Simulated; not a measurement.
**Single-point calculation of EuFe₂P₂**

The run: single-point calculation of EuFe₂P₂ (I4/mmm, 5 atoms in the cell). Method and program: DFT PBE+U, scalar-relativistic, plane waves, PAW, Ueff = 6 eV on Eu f, spin-polarised.

Figures and captions count atoms from 1; the log counts them from 0 in places.

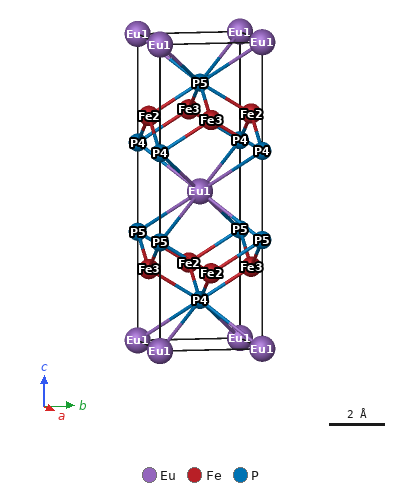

*The input geometry (ball-and-stick view of the cell 2 times as large as that of the calculation, set on its symmetry axes, seen slightly off an axis; atoms are numbered from 1 in the order of the input).*

**Input file**
```yaml
crystal:
  lattice:
    - [-1.9089, 1.9089, 5.62005]
    - [1.9089, -1.9089, 5.62005]
    - [1.9089, 1.9089, -5.62005]
  atoms:
    - { symbol: Eu, position: [0.0, 0.0, 0.0], spin: 7.0 }
    - { symbol: Fe, position: [0.75, 0.25, 0.5], spin: 2.5 }
    - { symbol: Fe, position: [0.25, 0.75, 0.5], spin: 2.5 }
    - { symbol: P, position: [0.64555588, 0.64555588, 0.0] }
    - { symbol: P, position: [0.35444412, 0.35444412, 0.0] }
basis:
  ecutwfc: 420
  ecutrho_ratio: 4
kpoints:
  mp_grid: { grid: [8, 8, 8] }
hamiltonian:
  xc: pbe
  hubbard: { sites: [{ species: Eu, l: f, u_eff: 6.0 }] }
  pseudopotentials: { kind: paw, frozen_core: stored }
scf:
  occupations: { method: gaussian, width: 0.05 }
  lower_state_search: "off"
output:
  forces: true
  stress: true
  eigenvalues: true
  populations: true
  hubbard: { sites: [{ species: Eu, l: f }] }
magnetization:
  spin_polarized: true
checkpoint:
  read: start.run
  write: ck
  compress: false
  write_wavefunctions: false
  write_every: 100000
```

Hardware: 2 threads of Intel Xeon @ 2.50GHz (Skylake/Cascade Lake), 189 GiB of memory available, shared host.

Launch command:
```bash
dft run input.yaml --threads 2 --pin off --max-ram 5120MiB --backend cpu --events-out ev --progress --plain --runs-dir out
```

**What the program printed**
```
basis.fft_grid_basis auto: the FFT boxes are laid along the combinations [[1, 0, 1], [0, 1, 1], [0, 0, 1]] of the cell's own vectors, 3.818, 3.818 and 6.235 Å long. The dense box has 27×27×45 points. Along the cell's own vectors, as sized, it would have 45×45×45, 2.78 times as many. Of the 16 symmetry operations that the crystal satisfies within crystal.symmetry.tolerance (time reversal apart; of a slab, those that keep its plane) the dense box along the cell's own vectors carries 16, and the one as laid loses 12 of those. basis.fft_grid_basis: typed keeps the cell's own vectors: state it where this run's energies or levels are differenced outside the engine with another run's, or held beside a run that keeps those vectors.
Eu: projections on atomic orbitals take those of the free atom [Kr 4d10] 4f7 5s2 5p6 5d0 6s2, of charge +0.00 (hamiltonian.pseudopotentials.projection_atoms); the dataset's partial waves leave at most 1.0e-3 of an orbital's norm unspanned inside its sphere
Fe: projections on atomic orbitals take those of the free atom [Ne] 3s2 3p6 3d6 4s2, of charge +0.00 (hamiltonian.pseudopotentials.projection_atoms); the dataset's partial waves leave at most 1.1e-6 of an orbital's norm unspanned inside its sphere
P: projections on atomic orbitals take those of the free atom [Ne] 3s2 3p3, of charge +0.00 (hamiltonian.pseudopotentials.projection_atoms); the dataset's partial waves leave at most 1.0e-7 of an orbital's norm unspanned inside its sphere
Engine: dft, x86_64-unknown-linux-gnu
Pseudopotentials: kind: paw
Pseudopotential: Eu, paw, valence charge 17, recommended cutoff 420 eV (normal), Eu.paw
Pseudopotential: Fe, paw, valence charge 16, recommended cutoff 420 eV (normal), Fe.paw
Pseudopotential: P, paw, valence charge 5, recommended cutoff 420 eV (normal), P.paw
Functional definition: PBE
  parameter kappa = 0.804
  parameter beta = 0.06672455060314922
  exchange = pbe_x(kappa = kappa, mu = beta*pi^2/3)
  correlation = pbe_c(beta = beta)
Crystal: 5 atoms, lattice volume = 81.916 Å³
Basis set: ecut = 420 eV, 1615 PW (Γ), FFT grids on a1+a3, a2+a3, a3, exchange–correlation on 54×54×90 points (8 copies of the dense FFT grid, shifted against one another)
Bands: 43, of which v1, the nominal top of the filled ones, is band 30 counted from 1 (29 counted from 0)
Symmetry: 16 space group operations
Space group: I4/mmm (ITA 139), of the structure as read, at distance tolerance 4.3e-5 Å
Magnetic group: BNS 139.531 (UNI 1191), of the structure as read, at distance tolerance 4.3e-5 Å
k-points: 59 of 512
Non-local potential: Eu, projectors of the file, l = 0: 3, l = 1: 2, l = 2: 2, l = 3: 3
Non-local potential: Fe, projectors of the file, l = 0: 3, l = 1: 2, l = 2: 3, l = 3: 1
Non-local potential: P, projectors of the file, l = 0: 2, l = 1: 2, l = 2: 2
PAW form: soft (Blöchl's): semilocal exchange-correlation on the pseudo side does not see the compensation charge
PAW one-centre angular grid: Eu, 590 points (default); XC on 64 Gauss nodes
PAW one-centre angular grid: Fe, 590 points (default); XC on 64 Gauss nodes
PAW one-centre angular grid: P, 110 points (default); XC on 64 Gauss nodes
Initial density: read from a saved state, or passed on in memory by an earlier SCF of this step, an earlier step, the calling program or the single point that the run made first
Stability of the state it starts from, as read at its close in the collinear treatment: not read negative (Ritz values of 1 − χ₀K, real part plus size of imaginary part, from 0.62 to 5.5, by its mixing steps under the symmetry group of the SCF that read it); its run was given moments
Starting moments: Σ|m| = 12 μB on 3 of 5 sites; this step starts from the density that it was given
Initial wavefunctions: pseudopotential atomic-orbital guess
Functional: x = pbe(κ = 0.804, μ = 0.2195149727645171), c = pbe(β = 0.06672455060314922)
iter 1 solved again at ethr=5.42e-7 eV; its pass at ethr=3.10e-3 eV (dr2=3.20e-4 eV) is discarded
SCF iter   1: F=—  HF=-19242.848093 eV  |F-HF|=—  |Δ(HF+E_count)|=         —  Δρ=1.24e-3 (↑1.24e-3 ↓9.05e-4)  dr2=3.32e-4  dr2_m=7.92e-4  M=6.925 μB ∫|m|=7.289 μB  β_m=0.30  ethr=5.42e-7  ⟨swp⟩=3.5  Hψ=37288  notcnv=0
preconditioner: auto → Kerker (q_TF=auto, 2.583 Å⁻¹)  [metal: Δε(μ)=0.005 eV  Ē_g=10.171 eV  σ=0.050 eV  W_gap=0.06  n_scr=32 (ndim 8)  ℏωp=26.3 eV  f_vac=0.000  D(μ)=3.52/eV (n_scr^D=32)]
spin=Collinear: Kerker preconditioning applied to the charge; magnetization (m = ρ↑ − ρ↓) channel mixes plain (no charge-response kernel on spin).
SCF iter   2: F=—  HF=-19242.848207 eV  |F-HF|=—  |Δ(HF+E_count)|=   1.14e-4  Δρ=1.05e-3 (↑8.06e-4 ↓1.05e-3)  dr2=1.34e-4  dr2_m=6.22e-4  M=6.917 μB ∫|m|=7.295 μB  β_m=0.65  ethr=5.42e-7  ⟨swp⟩=2.2  Hψ=6277  notcnv=0
SCF iter   3: F=—  HF=-19242.848417 eV  |F-HF|=—  |Δ(HF+E_count)|=   2.10e-4  Δρ=9.83e-4 (↑9.83e-4 ↓4.84e-4)  dr2=2.63e-4  dr2_m=3.86e-4  M=6.905 μB ∫|m|=7.309 μB  β_m=0.26  ethr=2.27e-7  ⟨swp⟩=2.0  Hψ=7263  notcnv=0
SCF iter   4: F=—  HF=-19242.848496 eV  |F-HF|=—  |Δ(HF+E_count)|=   7.88e-5  Δρ=6.04e-4 (↑5.30e-4 ↓6.04e-4)  dr2=2.67e-5  dr2_m=2.38e-4  M=6.894 μB ∫|m|=7.318 μB  β_m=0.38  ethr=2.27e-7  ⟨swp⟩=2.1  Hψ=6746  notcnv=0
SCF iter   5: F=—  HF=-19242.848605 eV  |F-HF|=—  |Δ(HF+E_count)|=   1.08e-4  Δρ=3.20e-4 (↑3.10e-4 ↓3.20e-4)  dr2=5.71e-6  dr2_m=7.29e-5  M=6.876 μB ∫|m|=7.338 μB  β_m=0.66  ethr=4.53e-8  ⟨swp⟩=2.1  Hψ=7933  notcnv=0
SCF iter   6: F=—  HF=-19242.848657 eV  |F-HF|=—  |Δ(HF+E_count)|=   5.20e-5  Δρ=1.33e-4 (↑1.33e-4 ↓6.05e-5)  dr2=1.24e-5  dr2_m=5.75e-6  M=6.857 μB ∫|m|=7.359 μB  β_m=0.74  ethr=9.68e-9  ⟨swp⟩=3.2  Hψ=10072  notcnv=0
SCF iter   7: F=—  HF=-19242.848663 eV  |F-HF|=—  |Δ(HF+E_count)|=   5.99e-6  Δρ=4.45e-5 (↑4.45e-5 ↓3.28e-5)  dr2=5.74e-6  dr2_m=2.23e-7  M=6.854 μB ∫|m|=7.363 μB  β_m=0.81  ethr=9.68e-9  ⟨swp⟩=2.0  Hψ=7193  notcnv=0
SCF iter   8: F=—  HF=-19242.848663 eV  |F-HF|=—  |Δ(HF+E_count)|=   1.66e-9  Δρ=1.30e-5 (↑1.30e-5 ↓9.28e-6)  dr2=3.45e-7  dr2_m=6.18e-9  M=6.853 μB ∫|m|=7.364 μB  β_m=0.91  ethr=9.68e-9  ⟨swp⟩=1.9  Hψ=6021  notcnv=0
SCF iter   9: F=-19242.848663 eV  HF=-19242.848663 eV  |F-HF|=9.44e-9  |Δ(HF+E_count)|=   2.52e-8  Δρ=2.81e-6 (↑2.81e-6 ↓1.53e-6)  dr2=1.94e-8  dr2_m=1.45e-9  M=6.853 μB ∫|m|=7.363 μB  ethr=1.69e-10  ⟨swp⟩=4.8  Hψ=23917  notcnv=0
SCF 1 converged in 9 iterations: F = -19242.848663 eV  dr2 = 1.94e-8
  greatest PAW one-centre occupation: 1.000 electrons in one spin orbital (limit 2), on the Fe atom at site 2 (counted from 0), in its partial waves of l = 0
SCF converged after 9 iterations
Magnetization: 6.8530 μB (32.9265 up, 26.0735 down)
Absolute magnetization: 7.3636 μB (∫|ρ↑−ρ↓|, with the PAW one-centre terms)
Spin contamination: 0.1910 ħ² per cell (⟨S²⟩ above its minimum at these occupations)
Per-site moments (μB) at R_I (Å): [(6.892876793747903, 1.3021220571622505), (-0.09196961728628758, 0.9244130353441357), (-0.0919696172862873, 0.9244130353441357), (-0.0224874541002219, 0.9244130353441359), (-0.022487454100221904, 0.9244130353441357)]
Free energy (F): -19242.848663 eV
Harris-Foulkes:  -19242.848663 eV  (|F-HF|=9.44e-9)
Internal energy: -19242.844460 eV  (E = F + TS)
E sigma→0 (E₀):  -19242.846561 eV
Entropy (-TS):   -0.004202 eV (-0.840 meV/atom)
Fermi energy:    13.600200 eV
--- Per-component energies (eV) ---
  E_band       = -480.172654
  E_kinetic    = 1208.597042
  E_local      = -7987.567581  (includes V_loc(G=0)·N_el)
  E_nonlocal   = 973.920166
  E_hartree    = 3407.151594
  E_xc         = -540.909795
  E_vxc        = -634.737446  (∫ρ·V_xc dr)
  E_hubbard    = 0.216542  (on-site DFT+U / exact-exchange correction)
  E_vhub       = -20.445080  (the Hubbard potential's part of the band-sum identity)
  E_paw        = -10258.669766  (= ΣΔE_a)
  E_vpaw       = -834.248391  (= ΣTr[D̂ρ^β])
  E_aug_tail   = 0.001658  (compensation charges beyond the density's cutoff)
  E_ewald      = -6045.584320
  E_smearing   = -0.004202  (= −TS)
  E_closure    = -0.000000  (closes the sum)
  Σ components = -19242.848663   (vs F -19242.848663, Δ=0.00e0)
--- Forces (eV/Å), atoms counted from 1 ---
  atom   1  Eu    -0.00000000     0.00000000     0.00000000
  atom   2  Fe    -0.00000000     0.00000000     0.00000000
  atom   3  Fe    -0.00000000     0.00000000     0.00000000
  atom   4  P     -0.00000000    -0.00000000     1.12796488
  atom   5  P      0.00000000    -0.00000000    -1.12796488
  max |Σ_I F_I| component: 1.04e-17 eV/Å
--- Stress (GPa, compression-positive) ---
       -4.317913       0.000000       0.000000
        0.000000      -4.317913      -0.000000
        0.000000       0.000000      -4.877593
  P = ⅓ Tr σ = -4.5045 GPa (-45.045 kbar)
--- Band table (eV; the first three rows and the last of 118) ---
  k-point 0 ↑: bands = ["-72.9561", "-72.9345", "-39.1663", "-39.1663", "-39.0581", "-39.0581", "-38.9329", "-38.9078", "-26.7359", "-5.6176", "-5.5400", "-5.5400", "1.1624", "3.4136", "7.7580", "9.7417", "9.8324", "9.8324", "10.5862", "10.5862", "10.9988", "11.3734", "11.5807", "11.5807", "11.6701", "11.7209", "11.8071", "11.8071", "12.7659", "13.0832", "13.4102", "13.5877", "13.5877", "13.8455", "14.3906", "16.3361", "16.3361", "16.8952", "17.3699", "18.2913", "18.3387", "18.8061", "18.9318"]
  k-point 1 ↑: bands = ["-72.9545", "-72.9360", "-39.1685", "-39.1490", "-39.0762", "-39.0565", "-38.9310", "-38.9096", "-26.7313", "-5.6013", "-5.5989", "-5.5842", "1.4332", "3.3863", "8.0567", "9.4135", "9.8805", "9.8941", "9.9525", "10.6061", "11.1203", "11.5214", "11.5532", "11.5897", "11.6687", "11.7671", "11.7680", "11.7801", "12.9010", "12.9306", "13.2721", "13.3122", "13.4283", "13.8553", "14.4944", "15.1980", "16.7519", "16.9693", "17.3569", "18.2371", "18.5090", "18.9457", "19.1189"]
  k-point 2 ↑: bands = ["-72.9508", "-72.9397", "-39.1737", "-39.1198", "-39.1070", "-39.0527", "-38.9264", "-38.9140", "-26.7201", "-5.7227", "-5.6898", "-5.5570", "2.0835", "3.3623", "8.2021", "8.8838", "9.2422", "10.0518", "10.2110", "10.5831", "11.2689", "11.5269", "11.6004", "11.6101", "11.6591", "11.7027", "11.7518", "11.8515", "12.6005", "12.7880", "12.8162", "13.0023", "13.1765", "13.8326", "14.6082", "14.6124", "15.9684", "17.4394", "17.6825", "17.7213", "18.2004", "18.7615", "19.0201"]
  k-point 58 ↓: bands = ["-73.0615", "-73.0396", "-39.2486", "-39.2486", "-39.1408", "-39.1408", "-39.0774", "-39.0524", "-23.6169", "-3.4192", "-3.1873", "-3.1873", "1.8758", "2.6158", "8.4127", "9.7769", "9.7772", "9.7772", "10.6818", "10.6818", "10.9554", "12.2680", "13.2441", "13.4620", "13.7920", "13.7920", "14.2705", "14.3172", "15.4653", "16.3898", "16.3898", "17.6499", "18.7726", "19.1659", "19.8006", "19.8966", "19.8966", "19.9067", "19.9067", "20.3291", "20.9273", "22.0989", "22.3808"]
Occupation matrices written to [file]
--- Löwdin populations: 5 sites ---
  site symbol       q [e]    m [muB]
     0     Eu     17.0998     7.1160
     1     Fe     15.6798    -0.0948
     2     Fe     15.6798    -0.0948
     3      P      5.0124    -0.0421
     4      P      5.0124    -0.0421
  spilling = 0.008741 (of n_electrons = 59.000000)
--- Occupation matrices: 1 shell (run DFT+U table (all-electron-ortho-atomic); ε = 5.10e-4) ---
  Eu0 f_4F: site group D4h (4/mmm)
  Eu0 f_4F up     Tr n = 6.9433  λ = 0.983 0.992 0.992 0.992 0.994 0.994 0.995  [xyz 1.00 B1u(1.00) | 3× z(x2-y2) 0.33 Eu(0.67) | 2× xz2 0.25 Eu(1.00) | z3 1.00 A2u(1.00)]
  Eu0 f_4F dn     Tr n = 0.0161  λ = 0.002 0.002 0.002 0.002 0.002 0.002 0.004  [2× x(x2-3y2) 0.41 Eu(1.00) | 4× z3 0.25 Eu(0.50) | xyz 1.00 B1u(1.00)]
  Tr n, λ and their labels are of the run-group-symmetrised matrices; stabiliser: 16 of 32 elements of G0×{1,Θ} (closed), max defect 2.7e-15 at τ = 1.1e-4
```

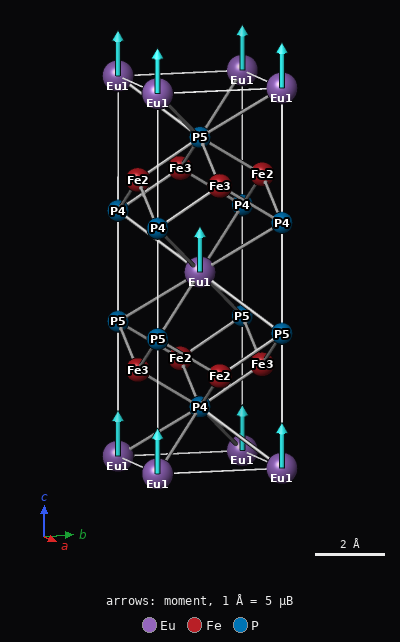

*Magnetic moments of the sites as teal arrows (ball-and-stick view of the cell 2 times as large as that of the calculation, set on its symmetry axes, seen slightly off an axis; atoms are numbered from 1 in the order of the input); small moments hardly show. The run is collinear, so the axis drawn is arbitrary.*

Site moments: Eu1 (6.89 μB); Fe2, Fe3 (−0.09 μB). They are counted near the atoms and needn't add up to the moment of the cell.

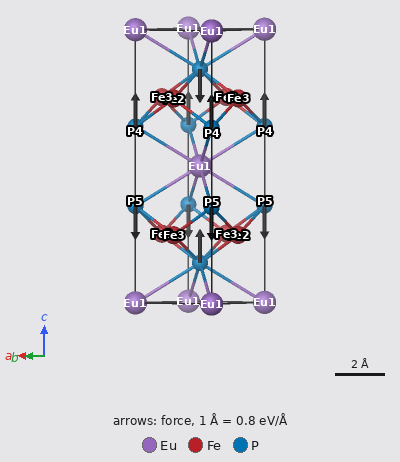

*Forces on the atoms as black arrows (ball-and-stick view of the cell 2 times as large as that of the calculation, set on its symmetry axes, seen at an oblique angle; atoms are numbered from 1 in the order of the input).*

The largest act on P4, P5 (1.13 eV/Å). The geometry is not a stationary point of this energy.

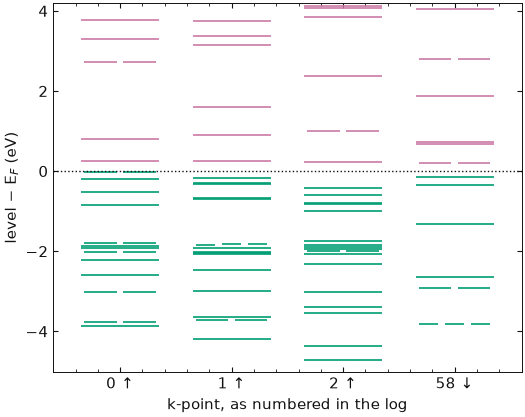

*Kohn–Sham levels near the Fermi level (dotted) at the few k-points that the log prints; levels within 0.02 eV of each other stand side by side.*

The system is metallic on the full mesh.

**Summary**

```csv
quantity,value
outcome,converged
space group (tolerance 0.01 Å),I4/mmm (139)
electrons treated,59
free energy,−19242.8487 eV
Fermi energy,13.600 eV
gap on the k-point mesh,none (metallic)
net moment of the cell,6.85 μB
integrated absolute moment,7.36 μB
pressure,−4.50 GPa
"largest force (length of the vector), held atoms and coordinates included",1.128 eV/Å
wall time,53 s (CPU time 76 s)
peak memory,0.76 GiB
```

**Notes**

DFT+U on an f shell has many self-consistent states, and spin–orbit coupling is left out here.
